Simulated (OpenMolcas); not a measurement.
Run report: Ce³⁺ complex, multiconfigurational calculation

Ce³⁺ with 8 ligands (O; cube, 2.52 Å), neutralised by 8 outer point charges of +1.6 e, whose field is part of the energies. Computed at this level: state-averaged CASSCF, active space 1 electron in the shell 4f, basis ANO-RCC-VDZP on the metal and ANO-RCC-VDZP on the ligands, DKH2 scalar Hamiltonian, spin-orbit coupling by RASSI with atomic mean-field integrals (OpenMolcas).

**Input file**
```
&GATEWAY
Coord
9

Ce 0.0 0.0 0.0
O 1.454923 1.454923 1.454923
O 1.454923 1.454923 -1.454923
O 1.454923 -1.454923 1.454923
O 1.454923 -1.454923 -1.454923
O -1.454923 1.454923 1.454923
O -1.454923 1.454923 -1.454923
O -1.454923 -1.454923 1.454923
O -1.454923 -1.454923 -1.454923
Basis=Ce.ANO-RCC-VDZP,O.ANO-RCC-VDZP
Group=XYZ
NoMove
AngMom=0.0 0.0 0.0
AMFI
RICD
XField
4 Angstrom 0
3.071504 3.071504 3.071504 1.625000
3.071504 3.071504 -3.071504 1.625000
3.071504 -3.071504 3.071504 1.625000
3.071504 -3.071504 -3.071504 1.625000
&SEWARD
&RASSCF
FileOrb=start.orb
Symmetry=2
Spin=2
nActEl=1 0 0
Inactive=35 32
Ras2=0 7
CIRoot=7 7 1
SDav=7
CIMx=300
Iter=150 100
PrWF=0.3
OrbListing=Nothing
MaxOrb=0
LevShft=1.0
>>> COPY $Project.JobIph JOB001
&RASSI
NrOfJobIphs=1 7
1 2 3 4 5 6 7
IphNames
JOB001
EJob
SpinOrbit
DIPRint=1.0
SOCoupling=1000.0
Subsets=2
Property=9
'ANGMOM' 1 'ANGMOM' 2 'ANGMOM' 3 'MLTPL  1' 1 'MLTPL  1' 2 'MLTPL  1' 3
'AMFI' 1 'AMFI' 2 'AMFI' 3
SOProperty=3
'ANGMOM' 1 'ANGMOM' 2 'ANGMOM' 3
```

The file start.orb holds starting orbitals from an earlier step. A driver script formed the levels outside the program, from RASSI's spin-orbit matrix and the active-space energies, averaged over the components of each term or state.

Run as:
```bash
OMP_NUM_THREADS=1 MOLCAS_MEM=2457 MOLCAS_PROJECT=a pymolcas a.inp > a.log  # once for each step of the input, in one work folder
```

**Log (extracts)**
```
--- SEWARD ---
Basis set label: CE.ANO-RCC...7S6P4D2F1G.

      Electronic valence basis set:
      ------------------
      Associated Effective Charge  58.000000 au
      Associated Actual Charge     58.000000 au
      Nuclear Model: Point charge

      Shell  nPrim  nBasis  Cartesian Spherical Contaminant
         s      25       7        X
         p      22       6        X
         d      15       4                 X
         f      11       2                 X
         g       4       1                 X
                  Relativistic Douglas-Kroll-Hess integrals:
                    - DKH order of Hamiltonian: 2
                    - DKH order of Properties : 0
                  Atomic mean-field integrals
--- RASSCF ---
Wave function specifications:
      -----------------------------

      Number of closed shell electrons         134
      Number of electrons in active shells       1
      Max number of holes in RAS1 space          0
      Max nr of electrons in RAS3 space          0
      Number of inactive orbitals               67
      Number of active orbitals                  7
      Number of secondary orbitals             106
      Spin quantum number                      0.5
      State symmetry                             2
Orbital specifications:
      -----------------------

      Symmetry species                           1   2
                                                ag  au
      Frozen orbitals                            0   0
      Inactive orbitals                         35  32
      Active orbitals                            0   7
      RAS1 orbitals                              0   0
      RAS2 orbitals                              0   7
      RAS3 orbitals                              0   0
      Secondary orbitals                        57  49
      Deleted orbitals                           0   0
      Number of basis functions                 92  88
      Number of CSFs                             7
      Number of root(s) required                 7
      Iter CI   SX   CI       RASSCF       Energy    max ROT     max BLB   max BLB  Level Ln srch  Step   QN
          iter iter root      energy       change     param      element    value   shift minimum  type update
 Nr of preliminary CI iterations:   1
      Total energies have been shifted. Add                -9000.00 au
        1   1    9    0  -453.63430971    0.00E+00  -8.51E-02   22  65 2 -6.80E-01*  1.06   0.00    SX    NO
        2   1   11    0  -456.78004989   -3.15E+00*  6.35E-02   17  56 2 -3.65E-01*  1.09   0.00    SX    NO
        3   1   11    0  -457.89600042   -1.12E+00*  2.79E-02   20  60 1 -1.25E-01*  1.12   0.00    SX    NO
        4   1   11    0  -458.15989017   -2.64E-01* -1.62E-02   29  80 2  7.38E-02*  1.13   0.00    SX    NO
        5   1   11    0  -458.26509000   -1.05E-01* -1.76E-02   14  53 2  4.36E-02*  1.12   2.50    LS   YES
        6   1   11    0  -458.34287851   -7.78E-02* -1.77E-02   22  49 2 -2.97E-02*  1.12   2.40    LS   YES
        7   1   11    0  -458.38084461   -3.80E-02*  1.37E-02   23  67 1  4.13E-02*  1.11   1.40    QN   YES
        8   1   10    0  -458.42026879   -3.94E-02*  1.53E-02   29  80 2 -3.76E-02*  1.10   2.50    LS   YES
        9   1   10    0  -458.44286393   -2.26E-02* -9.35E-03   29  80 2 -5.38E-02*  1.09   1.49    QN   YES
       10   1   10    0  -458.46097483   -1.81E-02*  6.99E-03   14  53 2 -2.72E-02*  1.08   1.85    LS   YES
        ...
       23   1    6    0  -458.47108806   -1.48E-07*  1.73E-05   13  53 2 -1.84E-04*  1.08   1.00    QN   YES
       24   1    6    0  -458.47108811   -5.19E-08*  1.35E-05   13  53 2 -3.79E-05   1.08   1.78    LS   YES
       25   1    5    0  -458.47108812   -1.15E-08* -3.74E-06   13  53 2  7.63E-05   1.08   0.94    QN   YES
       26   1    5    0  -458.47108813   -8.07E-09   7.19E-06   13  53 2  2.80E-05   1.08   2.50    QN   YES
      Convergence after 26 iterations
       27   1    5    0  -458.47108814   -3.63E-09   7.19E-06   13  53 2 -6.68E-06   1.08   2.50    QN   YES
      Natural orbitals and occupation numbers for root  1
      sym 2:  -0.000000   0.000000   1.000000  -0.000000   0.000000   0.000000   0.000000
      Natural orbitals and occupation numbers for root  2
      sym 2:   0.000000  -0.000000  -0.000000   1.000000  -0.000000   0.000000   0.000000
      Natural orbitals and occupation numbers for root  3
      sym 2:  -0.000000   0.000000   0.000000  -0.000000   0.000000   1.000000   0.000000
::    RASSCF root number  1 Total energy:  -9458.47240928
::    RASSCF root number  2 Total energy:  -9458.47240928
::    RASSCF root number  3 Total energy:  -9458.47240928
::    RASSCF root number  4 Total energy:  -9458.47146655
::    RASSCF root number  5 Total energy:  -9458.47146655
::    RASSCF root number  6 Total energy:  -9458.47146655
::    RASSCF root number  7 Total energy:  -9458.46598944
--- RASSI ---
SPIN-FREE ENERGIES:
  (Shifted by EMIN (a.u.) =      -9458.4724092844)

 SF State       Relative EMIN(au)   Rel lowest level(eV)    D:o, cm**(-1)

     1             0.0000000000        0.0000000000              0.0000
     2             0.0000000000        0.0000000000              0.0000
     3             0.0000000000        0.0000000000              0.0000
     4             0.0009427313        0.0256530267            206.9056
     5             0.0009427313        0.0256530267            206.9056
     6             0.0009427313        0.0256530267            206.9056
     7             0.0064198452        0.1746928885           1408.9932
     Dipole printing threshold changed to   1.00000000E+00
Eigenvalues of complex Hamiltonian:
   -----------------------------------
  (Shifted by EMIN (a.u.) =      -9458.4724092844)

 SO State       Relative EMIN(au)   Rel lowest level(eV)    D:o, cm**(-1)

     1            -0.0058467901        0.0000000004              0.0000
     2            -0.0058467901        0.0000000004              0.0000
     3            -0.0058467901        0.0000000000              0.0000
     4            -0.0058467901        0.0000000000              0.0000
     5            -0.0035202874        0.0633073618            510.6083
     6            -0.0035202874        0.0633073618            510.6083
     7             0.0046008023        0.2842934726           2292.9815
     8             0.0046008023        0.2842934726           2292.9815
     9             0.0052638195        0.3023350882           2438.4969
    10             0.0052638195        0.3023350884           2438.4969
    11             0.0052638195        0.3023350884           2438.4969
    12             0.0052638195        0.3023350882           2438.4969
    13             0.0093334655        0.4130757971           3331.6810
    14             0.0093334655        0.4130757971           3331.6810
Weights of the five most important spin-orbit-free states for each spin-orbit state.

 SO State  Total energy (au)           Spin-free states, spin, and weights
 -------------------------------------------------------------------------------------------------------
    1        -0.005847       3 0.5  0.3655    2 0.5  0.2937    4 0.5  0.1977    5 0.5  0.0697    6 0.5  0.0518
    2        -0.005847       3 0.5  0.3612    2 0.5  0.2996    4 0.5  0.1964    5 0.5  0.0714    6 0.5  0.0514
    3        -0.005847       1 0.5  0.4322    6 0.5  0.1625    2 0.5  0.1583    5 0.5  0.1418    3 0.5  0.0903
    4        -0.005847       1 0.5  0.4340    6 0.5  0.1599    2 0.5  0.1562    5 0.5  0.1427    3 0.5  0.0906
    5        -0.003520       6 0.5  0.2578    5 0.5  0.2578    4 0.5  0.2578    7 0.5  0.2267    2 0.5  0.0000
    6        -0.003520       6 0.5  0.2578    5 0.5  0.2578    4 0.5  0.2578    7 0.5  0.2267    2 0.5  0.0000
    7         0.004601       1 0.5  0.3333    2 0.5  0.3333    3 0.5  0.3333    6 0.5  0.0000    5 0.5  0.0000
    8         0.004601       1 0.5  0.3333    2 0.5  0.3333    3 0.5  0.3333    6 0.5  0.0000    5 0.5  0.0000
    9         0.005264       4 0.5  0.3477    6 0.5  0.2283    3 0.5  0.1557    2 0.5  0.1297    5 0.5  0.1048
   10         0.005264       5 0.5  0.3490    6 0.5  0.2256    1 0.5  0.1790    4 0.5  0.1062    2 0.5  0.0831
   11         0.005264       5 0.5  0.3490    6 0.5  0.2256    1 0.5  0.1790    4 0.5  0.1062    2 0.5  0.0831
   12         0.005264       4 0.5  0.3477    6 0.5  0.2283    3 0.5  0.1557    2 0.5  0.1297    5 0.5  0.1048
```

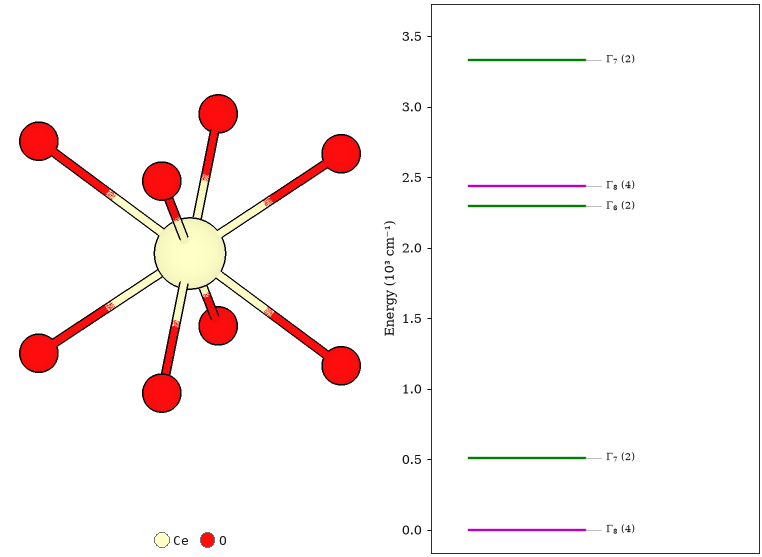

*Ce³⁺ (4f) with 8 ligands, O²⁻, at 2.52 Å (arrangement: cube, Oh), neutralised by outer point charges of +1.6 e, and its levels. Labels give the representation in O, Td, D4 or D3 as the site allows (double group for half-integer spin) where it could be assigned and, in brackets, the degeneracy; spin-free states, where drawn, share the zero of the spin-orbit levels.*

The ground level is Γ₈, 4-fold degenerate, 100 % from states of spin multiplicity 2, effective J = 2.50, with |mJ| = 1/2 the largest share (50 %). The next level lies at 511 cm⁻¹ (Γ₇). The lowest J multiplet spreads over 511 cm⁻¹. The active orbitals hold 99 to 100 % metal character (Löwdin), and the Mulliken charge of the metal is +1.53.

**Summary**

- outcome: converged
- energy of the lowest spin-free term: −9458.47241 hartree
- energy of the lowest spin-orbit level: −9458.47826 hartree
- largest spread among components of a term: 0.0 cm⁻¹
- hardware: 1 thread of Intel Xeon (Sapphire Rapids), 16 GiB of memory available, shared host
- wall time: 25 s
- peak memory: 0.6 GiB

**Notes**

To bear in mind: bare point charges leave oxide and sulfide ligands too diffuse, field too small; distances are set from ionic radii, not optimised.
